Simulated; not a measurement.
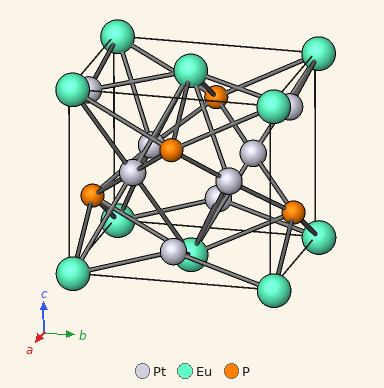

A ball-and-stick rendering, viewed slightly off an axis. The simulation cell is outlined; an atom on or near a face, edge or corner is repeated at each equivalent position.

```
CELL_PARAMETERS angstrom
5.94177 0.05346 0.02533
0.05346 5.68014 -0.07298
0.02390 -0.06887 5.23951
ATOMIC_POSITIONS crystal
Pt 0.98325 0.51456 0.15817
Pt 0.50672 0.98674 0.85090
Pt 0.24581 0.24137 0.49997
Pt 0.24247 0.74627 0.49960
Pt 0.74865 0.73889 0.49385
Pt 0.75140 0.26017 0.49737
Eu 0.99162 0.01649 0.99429
Eu 0.50395 0.49490 0.00056
P 0.99970 0.50860 0.71352
P 0.49562 0.00329 0.27475
```

Computed with DFT, PAW plane waves, PBE. Settings: a 420 eV plane-wave basis, k-mesh 3×3×4, Methfessel-Paxton smearing of 0.17 eV, collinear spins.

Where do the moments sit, and how are they aligned?

In the lowest state found: ferromagnetic (within this cell). Site moments: 2 Eu +6.6 μB. The net spin moment of the whole cell is 13.1 μB.

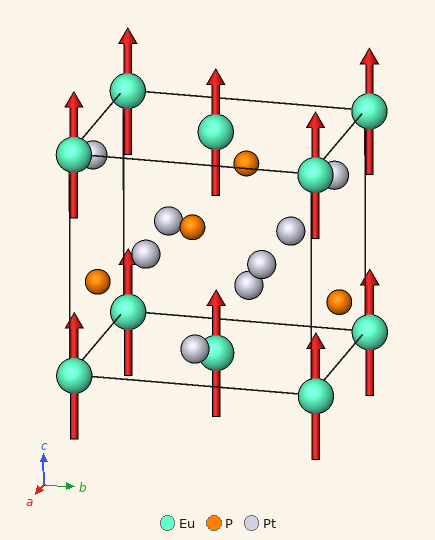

Arrows are the site magnetic moments above 0.25 μB (those induced on non-metal atoms are left out); longer means larger, and red and blue are up and down (without spin-orbit coupling the axis itself is arbitrary).

Note that this is a known structure type with the cell strained and the atoms shaken on purpose, and that it hasn't been relaxed. It went into a calculation with the program.

At this level of theory the cell isn't at rest (compressed, at 9 GPa and force components up to 3.1 eV/Å), so its distances can differ from those at equilibrium, the more so the softer the solid, and its magnetic state may change on relaxation.

The run behind this (10 atoms in its input) took 43 s (wall time) on 2 threads (processor not recorded). The program was a development build.
